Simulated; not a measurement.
## Geometry relaxation of GaH2O

- system: GaH2O, multiplicity 2
- method: B3LYP/def2-SVP, UKS

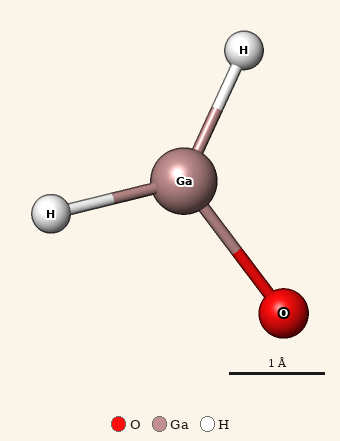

Fig. 1: The starting structure (ball-and-stick view, seen at a tilt). Sticks mark near contacts. Bond lengths as drawn: Ga–H 1.55 to 1.56 Å and Ga–O 1.78 Å.

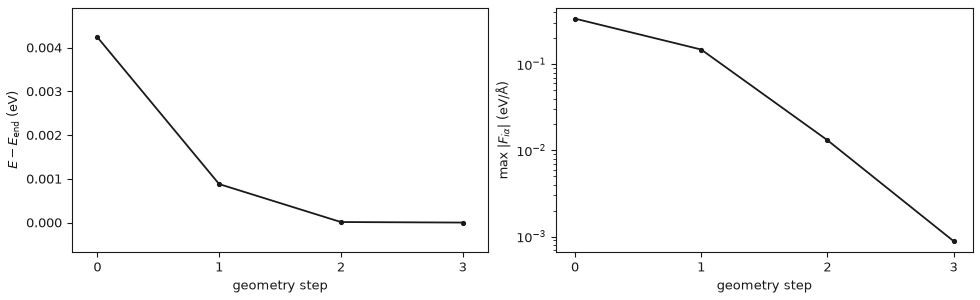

Fig. 2: Progress of the relaxation, step by step (the first geometry is step 0 here and step 1 in the log).

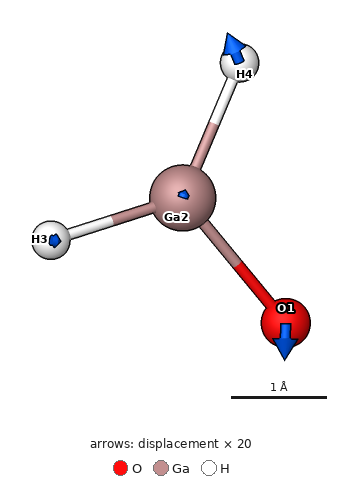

Fig. 3: The starting structure with the displacements as blue arrows, magnified 20 times (ball-and-stick view, seen at a tilt). The two geometries are laid on each other by the best rigid fit. Over 3 geometry steps the energy falls by 0.004 eV. Largest force component: 0.34 eV/Å at the start, 0.00089 eV/Å at the end. The largest move after the best rigid fit is that of O1, 0.020 Å. By element the largest moves are O 0.020 Å, H 0.018 Å, Ga 0.005 Å. Distances before and after: O1–Ga2 1.782 → 1.799 Å, Ga2–H4 1.555 → 1.562 Å. (Atoms are counted from 1 in the order of the input.)

The input that produced these results follows, with the program's output.

### The input
```yaml
crystal:
  periodic: [false, false, false]
  atoms:
    - {symbol: O, position_ang: [-0.705300, -0.273500, 0.213500]}
    - {symbol: Ga, position_ang: [0.703200, -1.302000, 0.579300]}
    - {symbol: H, position_ang: [2.093900, -0.732800, 0.142900]}
    - {symbol: H, position_ang: [0.341700, -2.636700, 1.290100]}
basis:
  gaussian:
    orbitals: def2-SVP
total_charge: 0
magnetization:
  spin_polarized: true
  initial_magnetization: 1
hamiltonian:
  xc: {name: B3LYP}
relax: {}
```

Run as:
```bash
dft run molecule.yaml --threads 1 --pin off --max-ram 3480MiB --events-out events.jsonl --progress --plain --runs-dir runs
```

### What the program printed
```
The last accepted step is kept in runs//last_step.txt (removed where the run ends without a failure and the disk answers)
Functional definition: B3LYP
  name "B3LYP"
  parameter a0 = 0.2
  parameter ax = 0.72
  parameter ac = 0.81
  exchange = (1 - a0 - ax)*slater_x + ax*b88_x + a0*exact_x
  correlation = (1 - ac)*vwn_rpa_c + ac*lyp_c
588 factors; integrals over basis functions are off by at most 2.6e-4 eV
mean field evaluation 1: about -54437.4961 eV, gradient 4.9e1 eV
mean field evaluation 2: about -54264.6844 eV, gradient 1.3e2 eV
mean field evaluation 4: about -54445.9094 eV, gradient 2.5e1 eV
mean field evaluation 8: about -54448.5767 eV, gradient 1.3e-1 eV
mean field evaluation 16: about -54448.5757 eV, gradient 1.5e-4 eV
mean field evaluation 32: about -54448.4374 eV, gradient 2.1e0 eV
mean field -54448.57570526 eV, -2000.9482505981 hartree, gradient 2.0e-5 eV, S^2 0.755349; 4 other end points of the search recorded, 0 dependent functions left out
the calculation of the forces begins
reference -54448.57590739 eV, -2000.9482580261 hartree; 21, 20 occupied and 35, 36 virtual orbitals, 588 factors
relax step   1: F+E_penalty+E_count = -54448.57570526 eV  Δ(F+E_penalty+E_count) = +0.000e0 eV  max|allowed force component| = 3.389e-1 eV/Å  Δτ_max = 0.0000 Å  (66 SCF iters, accepted)
these checks for a lower state are left out or cut short: starts, cluster_reference, orbital_swaps, neighbouring_geometries, increment
588 factors; integrals over basis functions are off by at most 2.6e-4 eV
mean field -54448.57906392 eV, -2000.9483740265 hartree, gradient 2.8e-5 eV, S^2 0.755355; 0 other end points of the search recorded, 0 dependent functions left out
the calculation of the forces begins
reference -54448.57926614 eV, -2000.9483814582 hartree; 21, 20 occupied and 35, 36 virtual orbitals, 588 factors
relax step   2: F+E_penalty+E_count = -54448.57906392 eV  Δ(F+E_penalty+E_count) = -3.359e-3 eV  max|allowed force component| = 1.483e-1 eV/Å  Δτ_max = 0.0131 Å  (32 SCF iters, accepted)
these checks for a lower state are left out or cut short: starts, cluster_reference, orbital_swaps, neighbouring_geometries, increment
588 factors; integrals over basis functions are off by at most 2.6e-4 eV
mean field -54448.57993158 eV, -2000.9484059126 hartree, gradient 2.7e-5 eV, S^2 0.755361; 0 other end points of the search recorded, 0 dependent functions left out
the calculation of the forces begins
reference -54448.58013390 eV, -2000.9484133477 hartree; 21, 20 occupied and 35, 36 virtual orbitals, 588 factors
relax step   3: F+E_penalty+E_count = -54448.57993158 eV  Δ(F+E_penalty+E_count) = -8.677e-4 eV  max|allowed force component| = 1.316e-2 eV/Å  Δτ_max = 0.0076 Å  (32 SCF iters, accepted)
these checks for a lower state are left out or cut short: starts, cluster_reference, orbital_swaps, neighbouring_geometries, increment
588 factors; integrals over basis functions are off by at most 2.6e-4 eV
mean field -54448.57994358 eV, -2000.9484063537 hartree, gradient 2.5e-5 eV, S^2 0.755360; 0 other end points of the search recorded, 0 dependent functions left out
the calculation of the forces begins
reference -54448.58014592 eV, -2000.9484137894 hartree; 21, 20 occupied and 35, 36 virtual orbitals, 588 factors
relax step   4: F+E_penalty+E_count = -54448.57994358 eV  Δ(F+E_penalty+E_count) = -1.200e-5 eV  max|allowed force component| = 8.854e-4 eV/Å  Δτ_max = 0.0012 Å  (26 SCF iters, accepted)
588 factors; integrals over basis functions are off by at most 2.6e-4 eV
mean field evaluation 64: about -54448.5799 eV, gradient 2.0e-5 eV
mean field -54448.57994358 eV, -2000.9484063537 hartree, gradient 2.5e-5 eV, S^2 0.755360; 5 other end points of the search recorded, 0 dependent functions left out
the calculation of the forces begins
reference -54448.58014592 eV, -2000.9484137894 hartree; 21, 20 occupied and 35, 36 virtual orbitals, 588 factors
Total energy: -54448.58014592 eV, -2000.9484137894 hartree
Atom 0 at    -0.708491    -0.255424     0.204739 Å, force     0.000029    -0.000027     0.000012 eV/Å
Atom 1 at     0.702464    -1.306323     0.581577 Å, force     0.000692    -0.000530     0.000187 eV/Å
Atom 2 at     2.087689    -0.732946     0.143636 Å, force    -0.000885    -0.000310     0.000253 eV/Å
Atom 3 at     0.351838    -2.650306     1.295848 Å, force     0.000164     0.000866    -0.000452 eV/Å
Dipole moment:     0.316731    -0.235899     0.084590 e Å
```

### Trajectory as extended XYZ (Å, eV, eV/Å), 4 frames, from step=1 to step=4
```
4
Properties=species:S:1:pos:R:3:forces:R:3 step=1 energy=-54448.57571
O    -0.7053   -0.2735    0.2135   -0.2974   0.2449  -0.0912
Ga    0.7032   -1.3020    0.5793    0.3389  -0.1203   0.0242
H     2.0939   -0.7328    0.1429   -0.0431  -0.0186   0.0140
H     0.3417   -2.6367    1.2901    0.0016  -0.1060   0.0531
4
Properties=species:S:1:pos:R:3:forces:R:3 step=2 energy=-54448.57906
O    -0.7073   -0.2618    0.2078   -0.1441   0.1164  -0.0430
Ga    0.7013   -1.3027    0.5799    0.1484  -0.1039   0.0362
H     2.0896   -0.7347    0.1443   -0.0054   0.0029  -0.0008
H     0.3499   -2.6458    1.2938    0.0012  -0.0154   0.0077
4
Properties=species:S:1:pos:R:3:forces:R:3 step=3 energy=-54448.57993
O    -0.7090   -0.2551    0.2046   -0.0080   0.0060  -0.0023
Ga    0.7016   -1.3056    0.5812    0.0127  -0.0132   0.0056
H     2.0879   -0.7340    0.1442   -0.0023   0.0026  -0.0012
H     0.3530   -2.6503    1.2957   -0.0024   0.0046  -0.0022
4
Properties=species:S:1:pos:R:3:forces:R:3 step=4 energy=-54448.57994
O    -0.7085   -0.2554    0.2047    0.0000   0.0000   0.0000
Ga    0.7025   -1.3063    0.5816    0.0007  -0.0005   0.0002
H     2.0877   -0.7329    0.1436   -0.0009  -0.0003   0.0003
H     0.3518   -2.6503    1.2958    0.0002   0.0009  -0.0005
```

### Results in brief

- outcome: converged
- total energy: −2000.948414 hartree
- basis functions: 56
- largest force: 0.001 eV/Å
- ⟨S²⟩: 0.755
- SCF solution under orbital rotations: stable
- dipole moment: 1.94 D
- hardware: 1 thread of AMD EPYC (Zen 5), 64 GiB of memory available, shared host
- wall time: 5.4 s
- peak memory: 0.16 GiB
